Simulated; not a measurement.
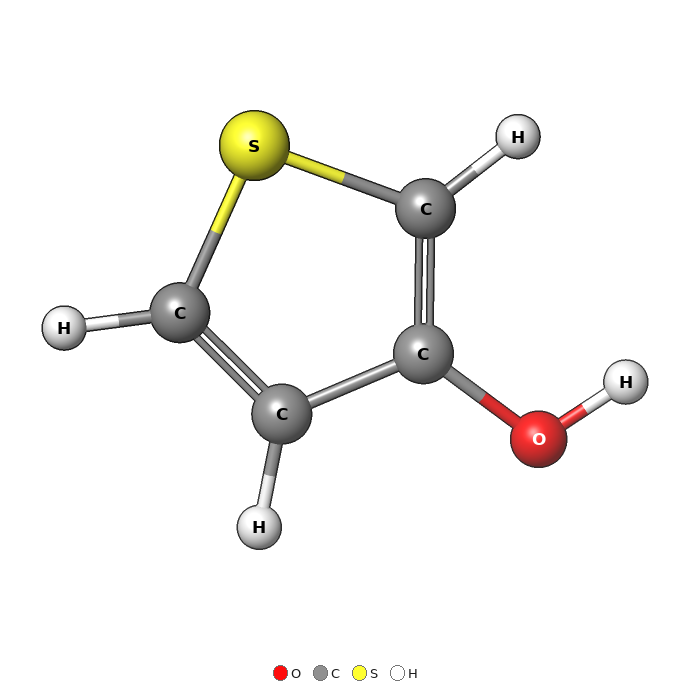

The picture shows the input geometry.

The calculation was set up as follows.

```yaml
crystal:
  periodic: [false, false, false]
  atoms:
    - {symbol: O, position_ang: [0.868121, -1.165146, -1.416518]}
    - {symbol: C, position_ang: [0.309135, -0.309199, -0.527775]}
    - {symbol: C, position_ang: [-0.206708, -0.799021, 0.699181]}
    - {symbol: C, position_ang: [-0.727871, 0.197964, 1.464865]}
    - {symbol: S, position_ang: [-0.596800, 1.718201, 0.708513]}
    - {symbol: C, position_ang: [0.167622, 1.043341, -0.663814]}
    - {symbol: H, position_ang: [1.164563, -0.675578, -2.187975]}
    - {symbol: H, position_ang: [-0.181270, -1.843259, 0.978360]}
    - {symbol: H, position_ang: [-1.184073, 0.114149, 2.439102]}
    - {symbol: H, position_ang: [0.470380, 1.667448, -1.490937]}
basis:
  gaussian: {orbitals: def2-SVP}
hamiltonian: {xc: {name: revPBE}}
md: {timestep: 0.5 fs, n_steps: 50, ensemble: nvt_langevin, temperature: 1500, initial_velocities: maxwell_boltzmann, friction: 0.01, seed: 854}
```

Command:

```sh
dft run in.yaml --threads 4 --pin off --events-out ev --progress --plain --max-ram 10444MiB
```

Output (its end):

```
mean field -17081.67596831 eV, -627.7400134597 hartree, gradient 1.7e-5 eV, S^2 0.000000; 1 other end points of the search recorded, 0 dependent functions left out
the calculation of the forces begins
reference -17081.67600566 eV, -627.7400148320 hartree; 26, 26 occupied and 82, 82 virtual orbitals, 1212 factors
md step    50: t =    25.00 fs  T =   515.1 K  F+E_penalty+E_count = -17081.67596831 eV  E_kin = 0.665875 eV  (33 SCF iters)
Total energy: -17081.67600566 eV, -627.7400148320 hartree
Atom 0 at     0.964168    -1.250174    -1.265397 Å, force     0.219210     0.679837    -0.222416 eV/Å
Atom 1 at     0.463031    -0.230996    -0.453788 Å, force    -1.575150    -1.191866     0.648413 eV/Å
Atom 2 at    -0.251986    -0.761587     0.801682 Å, force    -0.063915     1.149834    -0.881795 eV/Å
Atom 3 at    -1.034746     0.235286     1.329123 Å, force    -1.617188     1.692288     3.065880 eV/Å
Atom 4 at    -0.707356     1.780966     0.700233 Å, force     0.288940     1.099413    -2.098731 eV/Å
Atom 5 at     0.251394     1.153947    -0.679744 Å, force     1.232803     0.757365    -1.120344 eV/Å
Atom 6 at     0.678819    -1.180262    -2.210868 Å, force     0.178995     0.453710     0.768361 eV/Å
Atom 7 at    -0.256190    -1.727158     1.330866 Å, force     0.346344    -0.357020    -0.852999 eV/Å
Atom 8 at    -1.824788     0.509184     2.256546 Å, force     2.160718    -1.891439    -1.949729 eV/Å
Atom 9 at     0.668410     1.929010    -1.589796 Å, force    -1.170758    -2.392120     2.643359 eV/Å
Dipole moment:    -0.125827     0.012766    -0.229386 e Å
```

Self-consistency was reached.

The run behind this (10 atoms in its input) took 49 s of wall time on 4 threads of Intel Xeon at 2.6 GHz. The host was shared, and the program was a development build.
